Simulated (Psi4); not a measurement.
**Run report: GeO, property calculation**

The run: property calculation of GeO. Method and program: PBE0/aug-cc-pVQZ, RKS (Psi4 1.11).

The geometry comes from this level: GFN2-xTB.

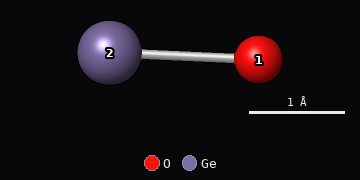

**Figure 1.** The structure as given in the input (ball-and-stick view, seen at a tilt; atoms are numbered from 1 in the order of the input). Sticks mark near contacts. Bond lengths as drawn: Ge–O 1.58 Å.

Input (job.dat):
```
memory 1600 mb

molecule mol {
  0 1
  O      0.000000     0.000000     0.000000
  Ge     0.000000     0.000000     1.576490
  symmetry c1
}

set basis aug-cc-pVQZ
set puream true
set scf_type df
set dft_radial_points 99
set dft_spherical_points 590

E, wfn = energy('pbe0', return_wfn=True)
oeprop(wfn, 'DIPOLE', 'QUADRUPOLE', 'MULLIKEN_CHARGES', 'LOWDIN_CHARGES')
```

Machine: 1 thread of Intel Xeon (Sapphire Rapids), 16 GiB of memory available, shared host.

Launched with:
```bash
psi4 -i job.dat -o job.out -n 1
```

The program's output:
```
Psi4 1.11 release

   => Loading Basis Set <=

    Name: AUG-CC-PVQZ
    Role: ORBITAL
    Keyword: BASIS

         ---------------------------------------------------------
                                   SCF
                              RKS Reference
                        1 Threads,   1525 MiB Core
         ---------------------------------------------------------

  ==> Geometry <==

    Molecular point group: c1
    Full point group: C_inf_v

    Geometry (in Angstrom), charge = 0, multiplicity = 1:

       Center              X                  Y                   Z               Mass
    ------------   -----------------  -----------------  -----------------  -----------------
         O            0.000000000000     0.000000000000    -1.296052735868    15.994914619570
         GE           0.000000000000     0.000000000000     0.280437264132    73.921177761000

  Running in c1 symmetry.

  Rotational constants: A = ************  B =      0.51582  C =      0.51582 [cm^-1]
  Rotational constants: A = ************  B =  15463.98357  C =  15463.98357 [MHz]
  Nuclear repulsion =   85.931002373323025

  Charge       = 0
  Multiplicity = 1
  Electrons    = 40
  Nalpha       = 20
  Nbeta        = 20

  ==> Algorithm <==

  SCF Algorithm Type is DF.
  DIIS enabled.
  MOM disabled.
  Fractional occupation disabled.
  Guess Type is SAD.
  Energy threshold   = 1.00e-06
  Density threshold  = 1.00e-06
  Integral threshold = 1.00e-12

  ==> Primary Basis <==

  Basis Set: AUG-CC-PVQZ
    Blend: AUG-CC-PVQZ
    Number of shells: 45
    Number of basis functions: 173
    Number of Cartesian functions: 224
    Spherical Harmonics?: true
    Max angular momentum: 4

  ==> DFT Potential <==

   => LibXC <=

    Version 7.1.2

   => Composite Functional: PBE0 <=

    PBE0 Hyb-GGA Exchange-Correlation Functional

    Deriv               =              1
    GGA                 =           TRUE
    Meta                =          FALSE

    Exchange Hybrid     =           TRUE
    MP2 Hybrid          =          FALSE

   => Exchange Functionals <=

    0.7500   Perdew, Burke & Ernzerhof

   => Exact (HF) Exchange <=

    0.2500               HF

   => Correlation Functionals <=

    1.0000   Perdew, Burke & Ernzerhof

   => LibXC Density Thresholds  <==

    XC_HYB_GGA_XC_PBEH:  1.00E-15

   => Molecular Quadrature <=

    Radial Scheme          =       TREUTLER
    Pruning Scheme         =           NONE
    Nuclear Scheme         =       TREUTLER

    Blocking Scheme        =         OCTREE
    BS radius alpha        =              1
    Pruning alpha          =              1
    Radial Points          =             99
    Spherical Points       =            590
    Total Points           =         114706
    Total Blocks           =            971
    Max Points             =            256
    Max Functions          =            173
    Weights Tolerance      =       1.00E-15

   => Loading Basis Set <=

    Name: (AUG-CC-PVQZ AUX)
    Role: JKFIT
    Keyword: DF_BASIS_SCF

  ==> Integral Setup <==

  DFHelper Memory: AOs need 0.101 GiB; user supplied 0.615 GiB.
  SCF_SUBTYPE=INCORE selected. In-core MEM_DF algorithm will be used.
  Using in-core AOs.

  ==> MemDFJK: Density-Fitted J/K Matrices <==

    J tasked:                   Yes
    K tasked:                   Yes
    wK tasked:                   No
    Memory [MiB]:               629
    Algorithm:                 Core
    Schwarz Cutoff:           1E-12
    Mask sparsity (%):       0.0000
    Fitting Condition:        1E-10

   => Auxiliary Basis Set <=

  Basis Set: (AUG-CC-PVQZ AUX)
    Blend: AUG-CC-PVQZ-JKFIT
    Number of shells: 94
    Number of basis functions: 412
    Number of Cartesian functions: 569
    Spherical Harmonics?: true
    Max angular momentum: 5

  Cached 100.0% of DFT collocation blocks in 0.503 [GiB].

  Minimum eigenvalue in the overlap matrix is 7.6717798253E-05.
  Reciprocal condition number of the overlap matrix is 1.3331694124E-05.
    Using symmetric orthogonalization.

  ==> Pre-Iterations <==

  SCF Guess: Superposition of Atomic Densities via on-the-fly atomic UHF (no occupation information).

   -------------------------
    Irrep   Nso     Nmo
   -------------------------
     A        173     173
   -------------------------
    Total     173     173
   -------------------------

  ==> Iterations <==

                           Total Energy        Delta E     RMS |[F,P]|

   @DF-RKS iter SAD: -2148.31752111381957   -2.14832e+03   0.00000e+00
   @DF-RKS iter   1: -2150.79075413395185   -2.47323e+00   1.44521e-02 ADIIS/DIIS
   @DF-RKS iter   2: -2149.32844644873512    1.46231e+00   2.37988e-02 ADIIS/DIIS
   @DF-RKS iter   3: -2151.91015391739393   -2.58171e+00   2.13860e-03 ADIIS/DIIS
   @DF-RKS iter   4: -2151.69349706110006    2.16657e-01   4.64829e-03 ADIIS/DIIS
   @DF-RKS iter   5: -2151.96063043761842   -2.67133e-01   1.07151e-04 ADIIS/DIIS
   @DF-RKS iter   6: -2151.96068575415711   -5.53165e-05   6.26291e-05 DIIS
   @DF-RKS iter   7: -2151.96074036512755   -5.46110e-05   6.06454e-06 DIIS
   @DF-RKS iter   8: -2151.96074082662972   -4.61502e-07   7.00156e-07 DIIS
  Energy and wave function converged.

  ==> Post-Iterations <==

   Electrons on quadrature grid:
      Ntotal   =   39.9999999455 ; deviation = -5.452e-08

    Orbital Energies [Eh]
    ---------------------

    Doubly Occupied:

       1A   -399.123142     2A    -49.940611     3A    -44.422072
       4A    -44.422072     5A    -44.417497     6A    -19.191285
       7A     -6.308352     8A     -4.465294     9A     -4.465294
      10A     -4.453968    11A     -1.269089    12A     -1.263527
      13A     -1.263527    14A     -1.255237    15A     -1.255237
      16A     -0.947739    17A     -0.470288    18A     -0.336936
      19A     -0.336936    20A     -0.313818

    Virtual:

      21A     -0.073672    22A     -0.073672    23A      0.007866
      24A      0.013605    25A      0.033294    26A      0.033294
      27A      0.068410    28A      0.073940    29A      0.073940
      30A      0.087448    31A      0.087448    32A      0.090402
      33A      0.158181    34A      0.161232    35A      0.161232
      36A      0.191056    37A      0.198892    38A      0.198892
      39A      0.242846    40A      0.246955    41A      0.246955
      42A      0.273392    43A      0.273392    44A      0.275438
      45A      0.275438    46A      0.277286    47A      0.277286
      48A      0.293353    49A      0.363919    50A      0.386749
      51A      0.386749    52A      0.496109    53A      0.513890
      54A      0.513890    55A      0.529793    56A      0.554252
      57A      0.554252    58A      0.749270    59A      0.749270
      60A      0.763513    61A      0.763513    62A      0.769525
      63A      0.782985    64A      0.782985    65A      0.814384
      66A      0.814461    67A      0.814461    68A      0.817196
      69A      0.817196    70A      0.901016    71A      0.901016
      72A      0.903163    73A      0.903163    74A      0.903272
      75A      0.903272    76A      0.969712    77A      0.997737
      78A      0.997737    79A      1.008040    80A      1.045432
      81A      1.045432    82A      1.068263    83A      1.182778
      84A      1.182778    85A      1.351707    86A      1.409653
      87A      1.409653    88A      1.492670    89A      1.492670
      90A      1.627919    91A      1.629769    92A      1.629769
      93A      1.714812    94A      1.785901    95A      1.785901
      96A      1.939584    97A      1.939584    98A      2.043175
      99A      2.072213   100A      2.072213   101A      2.083063
     102A      2.083063   103A      2.207343   104A      2.275121
     105A      2.275121   106A      2.374599   107A      2.374599
     108A      2.408719   109A      2.408719   110A      2.418757
     111A      2.418757   112A      2.427510   113A      2.427510
     114A      2.550815   115A      2.550815   116A      2.578162
     117A      2.578162   118A      2.591422   119A      2.928709
     120A      3.022091   121A      3.022091   122A      3.439037
     123A      3.439038   124A      3.448604   125A      3.630055
     126A      3.630055   127A      3.891733   128A      3.891733
     129A      3.938049   130A      4.003298   131A      4.003298
     132A      4.014378   133A      4.014378   134A      4.155453
     135A      4.155453   136A      4.265557   137A      4.285920
     138A      4.285920   139A      4.395511   140A      4.395511
     141A      4.430180   142A      4.430180   143A      4.809530
     144A      5.139737   145A      5.298681   146A      5.298681
     147A      6.700358   148A      8.337948   149A     10.195943
     150A     10.195947   151A     10.228255   152A     10.228255
     153A     10.271275   154A     10.271275   155A     10.483147
     156A     10.483149   157A     10.510279   158A     10.541169
     159A     10.541169   160A     11.199562   161A     11.412270
     162A     11.412270   163A     11.565445   164A     11.565447
     165A     11.760402   166A     11.760402   167A     12.217658
     168A     12.294323   169A     12.294325   170A     12.754712
     171A     12.754712   172A     12.853087   173A     40.871458

    Final Occupation by Irrep:
              A
    DOCC [    20 ]
    NA   [    20 ]
    NB   [    20 ]

  @DF-RKS Final Energy: -2151.96074082662972

   => Energetics <=

    Nuclear Repulsion Energy =             85.9310023733230253
    One-Electron Energy =               -3169.7906267186949663
    Two-Electron Energy =                 997.7838196167290334
    DFT Exchange-Correlation Energy =     -65.8849360979867384
    Empirical Dispersion Energy =           0.0000000000000000
    VV10 Nonlocal Energy =                  0.0000000000000000
    Total Energy =                      -2151.9607408266297170

Computation Completed

Properties will be evaluated at   0.000000,   0.000000,   0.000000 [a0]

Properties computed using the SCF density matrix

 Multipole Moments:

 ------------------------------------------------------------------------------------
     Multipole            Electronic (a.u.)      Nuclear  (a.u.)        Total (a.u.)
 ------------------------------------------------------------------------------------

 L = 1.  Multiply by 2.5417464519 to convert [e a0] to [Debye]
 Dipole X            :         -0.0000000            0.0000000           -0.0000000
 Dipole Y            :          0.0000000            0.0000000            0.0000000
 Dipole Z            :          3.9036511           -2.6350897            1.2685614
 Magnitude           :                                                    1.2685614

 ------------------------------------------------------------------------------------

	total time  =         10 seconds =       0.17 minutes

Properties will be evaluated at   0.000000,   0.000000,   0.000000 [a0]
OEProp: No title given, name of density matrix used for the following properties is 'SCF density'

 Multipole Moments:

 ------------------------------------------------------------------------------------
     Multipole            Electronic (a.u.)      Nuclear  (a.u.)        Total (a.u.)
 ------------------------------------------------------------------------------------

 L = 1.  Multiply by 2.5417464519 to convert [e a0] to [Debye]
 Dipole X            :         -0.0000000            0.0000000           -0.0000000
 Dipole Y            :          0.0000000            0.0000000            0.0000000
 Dipole Z            :          3.9036511           -2.6350897            1.2685614
 Magnitude           :                                                    1.2685614

 L = 2.  Multiply by 1.3450342976 to convert [e a0^2] to [Debye ang]
 Quadrupole XX       :        -15.0617315            0.0000000          -15.0617315
 Quadrupole XY       :          0.0000000            0.0000000            0.0000000
 Quadrupole XZ       :          0.0000000            0.0000000            0.0000000
 Quadrupole YY       :        -15.0617315            0.0000000          -15.0617315
 Quadrupole YZ       :          0.0000000            0.0000000            0.0000000
 Quadrupole ZZ       :        -76.9905482           56.9751375          -20.0154107
 Traceless XX        :         20.6429389          -18.9917125            1.6512264
 Traceless YY        :         20.6429389          -18.9917125            1.6512264
 Traceless ZZ        :        -41.2858778           37.9834250           -3.3024528

 ------------------------------------------------------------------------------------
  Mulliken Charges: (a.u.)
   Center  Symbol    Alpha    Beta     Spin     Total
       1     O     4.33738  4.33738  0.00000 -0.67475
       2    GE    15.66262 15.66262  0.00000  0.67475

   Total alpha = 20.00000, Total beta = 20.00000, Total charge =  0.00000

  Lowdin Charges: (a.u.)
   Center  Symbol    Alpha    Beta     Spin     Total
       1     O     4.16885  4.16885  0.00000 -0.33771
       2    GE    15.83115 15.83115  0.00000  0.33771

  Total alpha = 20.00000, Total beta = 20.00000, Total charge =  0.00000

    Psi4 run time: 0:00:10.68
```

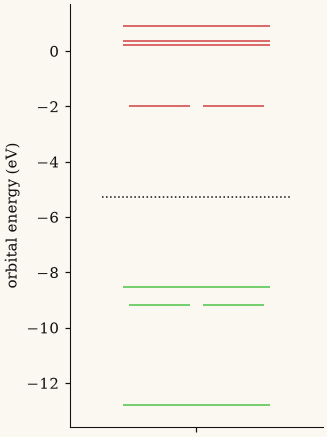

**Figure 2.** Orbital energies near the frontier; the dotted line parts filled from empty levels, and levels within 0.02 eV of each other stand side by side. Highest filled −8.54 eV, lowest empty −2.00 eV, 6.54 eV apart.

Summary:

| quantity | value |
| --- | --- |
| outcome | converged |
| total energy | −2151.960741 hartree |
| basis functions | 173 |
| HOMO | −8.54 eV |
| LUMO | −2.00 eV |
| dipole moment | 3.22 D |
| wall time | 12 s |
| peak memory | 1.2 GiB |
